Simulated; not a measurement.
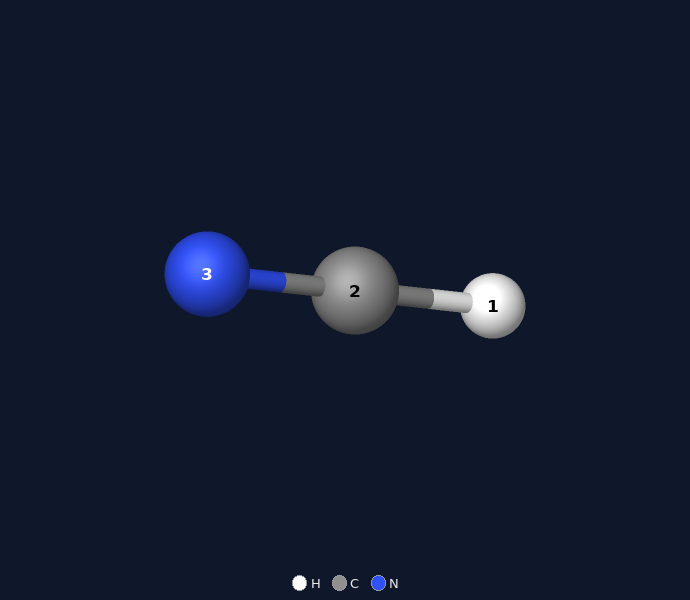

Numbered structure. Computed geometry: PBE0-D4/def2-TZVP optimisation.

> Describe the coordination of atom 2.

C2 has 2 neighbours (H1 at 1.07, N3 at 1.15 Å); the arrangement is linear.

Run time: the PBE0-D4/def2-TZVP relaxation behind this (3 atoms in its input) took 1 s (wall time) on 4 threads (processor not recorded). The program was a development build.
